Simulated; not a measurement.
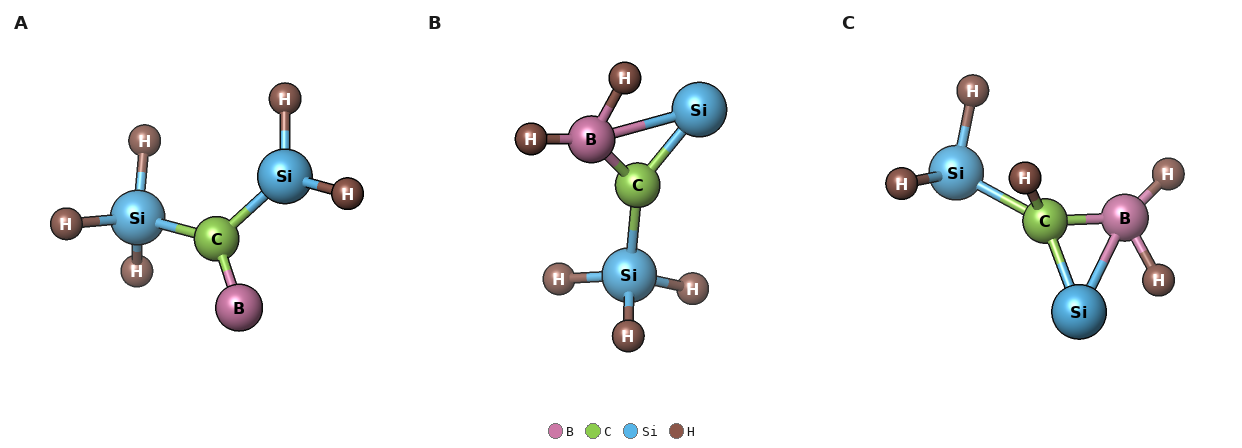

3 stationary structures of one formula. Geometries: PBE-D4/def2-SVP. Electronic energies: PBE-D4/def2-SVP, without zero-point energy. No frequency run is at hand to confirm each as a minimum. Each is one conformer, not always the lowest.

> Which is lowest in energy, and by how much?

B is lowest; C lies 1.938 eV above it, A lies 2.935 eV above it.

Timing: 3 timed runs behind this (inputs of 9 atoms) needed 14 to 37 s of wall time each, on 2 threads of Arm Neoverse V1. The hosts were shared, so the times are rough. The program was a development build.
